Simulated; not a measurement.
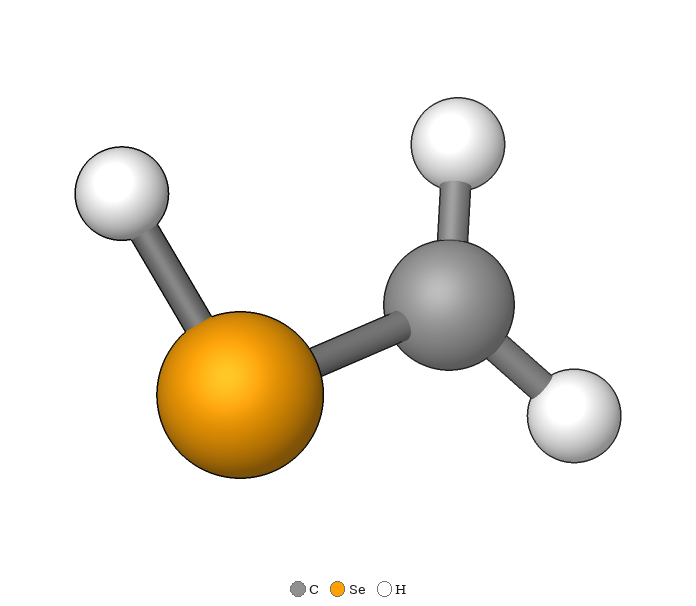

State: charge +1, singlet. Computed geometry: PBE0-D4/def2-TZVP optimisation. No frequency run is at hand to confirm it as a minimum. Properties computed with RKS PBE0-D4/def2-TZVPP.

Computed properties:

The species is CH3Se(+) (`[CH2+][SeH]`).
- HOMO energy (Kohn–Sham orbital): −15.84 eV
- LUMO energy (Kohn–Sham orbital): −9.71 eV
- HOMO–LUMO gap: 6.13 eV

Run time: the PBE0-D4/def2-TZVPP run behind this (5 atoms in its input) needed 0.85 s (wall time) on 2 threads of Intel Xeon Platinum 8488C. The host was shared with other jobs. The program was a development build.
